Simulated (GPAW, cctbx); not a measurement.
# Convergence of structure factors with the k-point mesh: CdSiP₂

CdSiP₂, tetragonal, space group I4̄2d (No. 122), with a = 5.728 Å and c = 10.557 Å. Three structure factors of the conventional cell, by PBE in GPAW, with meshes from 2 × 2 × 2 to 4 × 4 × 4 at a cutoff of 450 eV. The geometry is the one relaxed with PBE.

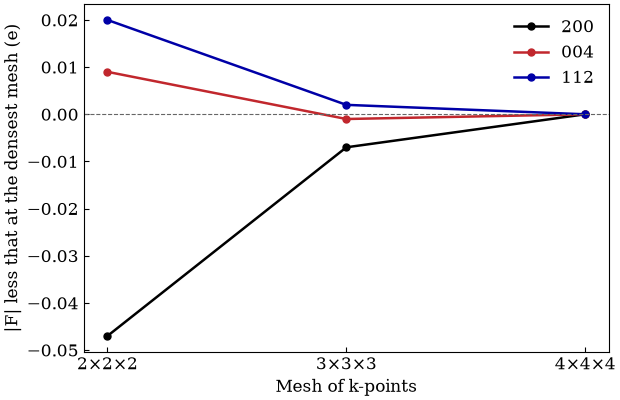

At 2 × 2 × 2 the worst of the three is off by 0.047 e from the last run. From 3 × 3 × 3 on, all three stay within 0.01 e of it. Bonding changes these structure factors by 1.04, 0.72 and 0.56 e, so even the coarsest run gives the change well.

Unless a measurement is named, the values are calculated.

Wall times of the underlying runs (CdSiP2), on shared hosts:

| program | run | level | atoms | k-mesh | cutoff | hardware | runs | wall time |
| --- | --- | --- | --- | --- | --- | --- | --- | --- |
| GPAW | SCF and density | PBE | 8 | 4×4×4 | 450 eV | 4 MPI ranks of Intel Xeon at 2.60GHz (Ice Lake) | 1 | 20 s |
| cctbx | structure factors | – | – | – | – | 1 thread of Intel Xeon at 2.60GHz (Ice Lake) | 2 | 0.29 to 0.3 s each |
| GPAW | SCF and density | PBE | 8 | 2×2×2 | 450 eV | 4 MPI ranks of Intel Xeon at 2.60GHz (Ice Lake) | 1 | 13 s |
| GPAW | SCF and density | PBE | 8 | 3×3×3 | 450 eV | 4 MPI ranks of Intel Xeon at 2.60GHz (Ice Lake) | 1 | 13 s |

Each time is that of one step. Some steps read the files of earlier runs, which need not all be listed here.
